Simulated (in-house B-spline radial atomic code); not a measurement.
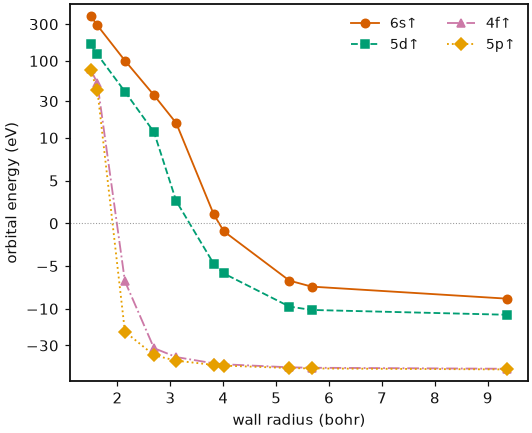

The neutral rhenium atom in the configuration [Xe] 4f14 5d5 6s2 (high spin). It is put inside a hard spherical wall of varying radius. All numbers are computed, not measured: scalar-relativistic (spin-free one-electron X2C) Hartree-Fock, spin-polarised, average of configuration, Fermi nucleus, hard spherical wall, basis-set limit (an in-house B-spline radial code). The plot shows the outer orbital energies (spin up), on a scale that is linear within ±10 eV and logarithmic beyond.

### Describe the level shifts under confinement.

The levels rise as the wall closes in: 6s↑ goes from −8.82 eV at 9.37 bohr to 387.0 eV at 1.49 bohr and passes zero between 4.01 and 3.82 bohr. No two of the levels drawn cross. The fastest to rise is 6s↑ (by 395.8 eV), the slowest 5p↑ (by 137.5 eV): the wall presses hardest on the most extended orbitals.

Cost: 10 timed runs behind this needed 0.18 to 0.3 s of wall time each (median 0.21 s), on one thread (processor not recorded).
